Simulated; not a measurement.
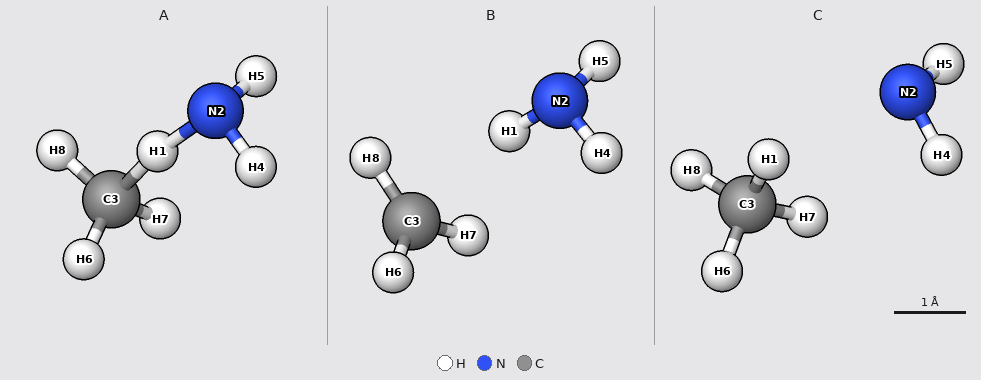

Three geometries of CH6N (multiplicity 2): a saddle point and the two minima that it joins, in shuffled order. The picture is a ball-and-stick view, seen from a free direction. Sticks join atoms that are closer than about 1.2 times the sum of their covalent radii (a little more with hydrogen).

Stationary points at PBE0-D4/def2-TZVP, single-point energies with wB97M-V, r2SCAN-D4, BHLYP-D4, PBE-QIDH, PBE-D4, CCSD(T) (def2-TZVPP where no basis is named). The energies are electronic, without zero-point or thermal terms, and both ends are the minima reached downhill from the saddle, with any fragments still in contact.

Question: Identify the saddle point and describe the reaction.

Answer: Frame A is the saddle point. Counted by bonded pieces, B holds CH₃ + NH₃ and C holds CH₄ + NH₂. From B over the saddle to C, a bond forms: H1–C3 (2.56 → 1.31 → 1.09 Å). A bond breaks: H1–N2 (1.01 → 1.27 → 2.56 Å). The saddle has one imaginary mode, 1636i cm⁻¹. With wB97M-V the barrier is 68.6 kJ/mol from B and 58.0 kJ/mol from C, and C lies 10.6 kJ/mol above B.

```tsv
level	barrier from B (kJ/mol)	barrier from C (kJ/mol)	C less B (kJ/mol)
wB97M-V	68.6	58.0	10.6
r2SCAN-D4	50.9	37.9	13.0
BHLYP-D4	75.9	72.0	3.9
PBE-QIDH	72.1	59.5	12.6
PBE-D4	34.6	20.9	13.7
CCSD(T)	73.0	64.0	9.0
```

Limits of the set-up: the start holds two separate molecules, 2.6 Å apart at their closest, whose relative position is a soft coordinate.

Timing: 21 timed runs behind this (inputs of 8 atoms) took 1.2 to 34 s of wall time each (median 2.5 s), on 2 threads of Arm Neoverse V2. For example: PBE-D4/def2-TZVPP (3 runs), 1.2 to 1.4 s each; r2SCAN-D4/def2-TZVPP (3 runs), 2.3 to 2.5 s each; wB97M-V/def2-TZVPP (3 runs), 4.3 to 5 s each; PBE0-D4/def2-TZVP vibrational analysis (3 runs), 31 to 34 s each. This isn't a like-for-like benchmark. The hosts were shared, and the program was a development build.
